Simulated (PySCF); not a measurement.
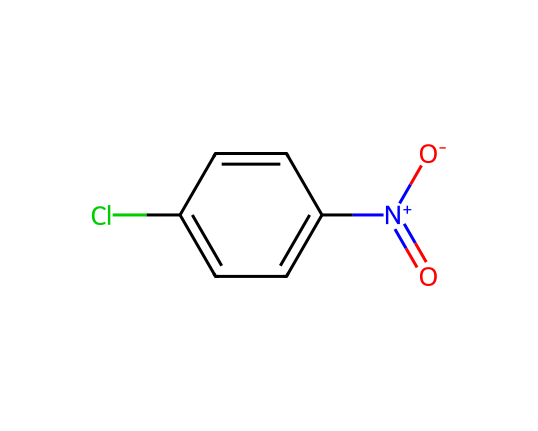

The picture comes from a calculation with PySCF.

2D structure.

Question: Transcribe the drawing into SMILES.

Answer: O=[N+]([O-])c1ccc(Cl)cc1

Question: What is the molecular formula?

Answer: C6H4ClNO2.

The PBE0-D3(BJ)/def2-SVP geometry optimisation behind this (14 atoms in its input) took 95 s on one thread (processor not recorded).
